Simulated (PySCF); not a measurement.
## Electronic structure of H₁₁NOSi₄ (SMILES N[Si]([SiH3])([SiH3])O[SiH3]) in real space

Input

```
{"job": {"kind": "nmr", "xc": "PBE0", "basis": "pcSseg-1"}, "charge": 0, "multiplicity": 1}
Si    -0.125766    -0.345396     0.152928
Si    -1.796883    -0.763863     1.737712
Si    -0.697186    -0.915943    -2.049524
O      0.127597     1.315850     0.188618
Si     1.362713     2.383218    -0.102411
N      1.259390    -1.282612     0.575494
H     -2.245313    -2.189360     1.659957
H     -2.979461     0.123256     1.516004
H     -1.262502    -0.512356     3.114953
H      0.477704    -0.690696    -2.953075
H     -1.097443    -2.354268    -2.147907
H     -1.830324    -0.067988    -2.532270
H      2.132722     1.983710    -1.322676
H      0.778017     3.737176    -0.313399
H      2.305783     2.432407     1.056237
H      1.991795    -1.496519    -0.091655
H      1.589749    -1.356990     1.531042
```

Command:

```sh
OMP_NUM_THREADS=1 python cluster_run.py task.json out
```

Geometry: PBE0-D3(BJ)/def2-SVP.

Computed with PySCF, PBE0/pcSseg-1, SCF density, gas phase, non-relativistic.

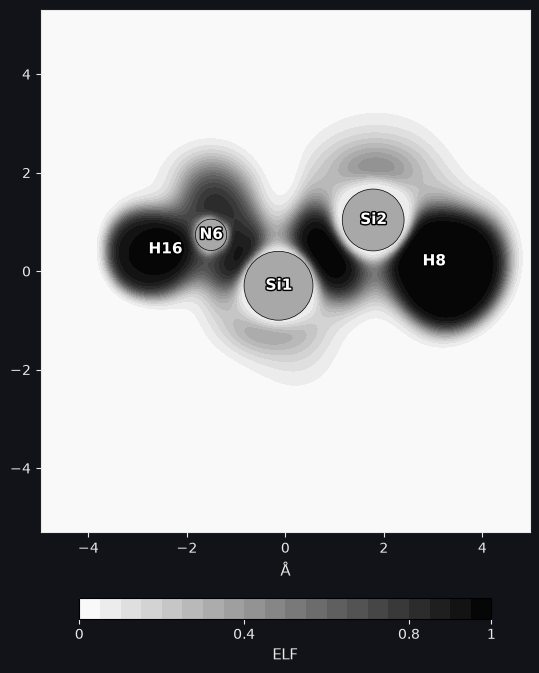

Figure 1. Electron localisation function on the plane of atoms Si1, Si2 and H8. Grey discs cover the atomic cores.

### Describe what can be read from this map.

- The plane passes through Si, N and H nuclei.
- Si–N (1.72 Å): the ELF peaks at about 0.90 between the atoms, as expected for a shared but strongly polarised pair.
- Si–Si (2.34 Å): the ELF peaks at about 1 between the atoms (a shared electron pair).
- N–H (1.01 Å): the ELF climbs to about 1 towards the hydrogen, as it does in any bond to H (an ordinary covalent bond to hydrogen).
- Si–H (1.49 Å): the ELF climbs to about 1 towards the hydrogen.

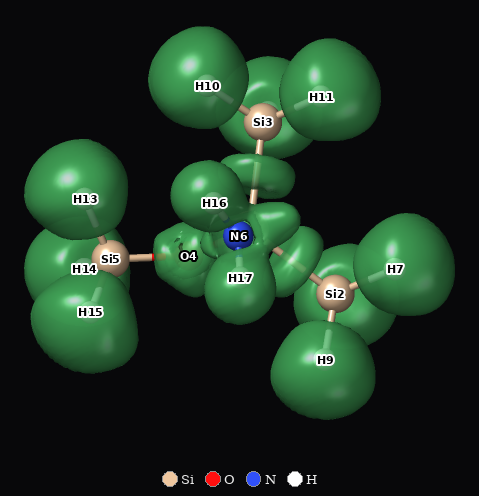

Figure 2. Isosurface of the electron localisation function at 0.8 (green), seen across its widest extent. Core shells and regions of very low density are left out.

### What do the ELF domains correspond to?

The ELF exceeds this value in two regions between bonded Si–Si atoms (shared pairs), nine regions around hydrogen nuclei, one region wrapped around O (its lone pairs, merged into a ring or cap) and one joined region spread over several atoms (H, N), in which their bonds and any lone pairs are merged. Along the contacts the grid gives the following. Si–O (1.66 Å): the ELF peaks at about 0.85 between the atoms, as expected for a polar covalent bond.

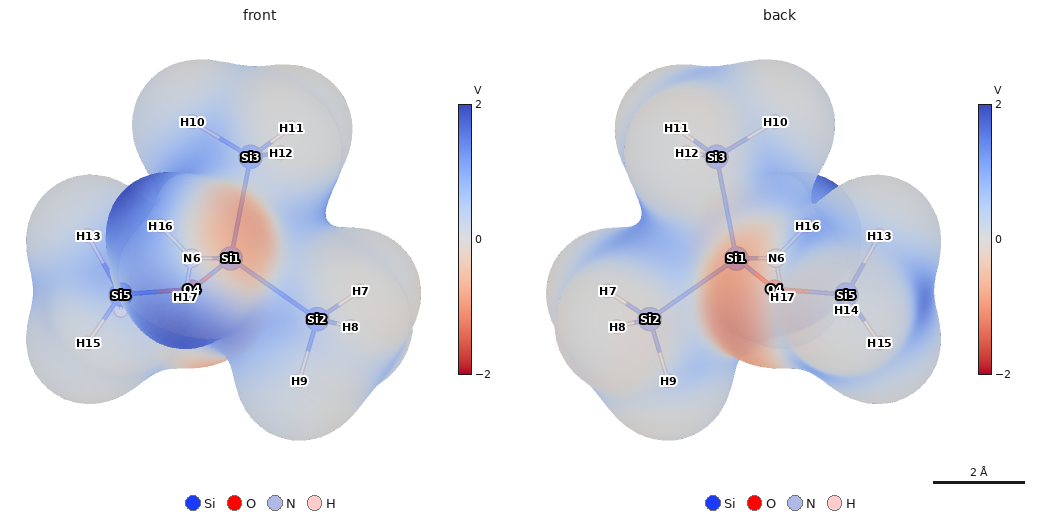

Figure 3. The electrostatic potential painted on the density surface at 0.002 e/bohr³, seen from the front and from behind; the colour scale runs from red (negative) to blue (positive).

### Where is the surface potential most negative and most positive?

The most negative region (about −1.0 V) lies over O4, the most positive (about +1.8 V) over H16 and H17. O4 is a likely acceptor of a hydrogen bond.

### What dipole moment does the calculation give?

Its dipole moment is 1.92 D.

Timing: the PBE0/pcSseg-1 NMR shielding run behind this (17 atoms in its input) took 47 s of wall time on one thread of Arm Neoverse V1, with a peak memory of 0.9 GiB. The host was shared with other jobs, which can slow a run.
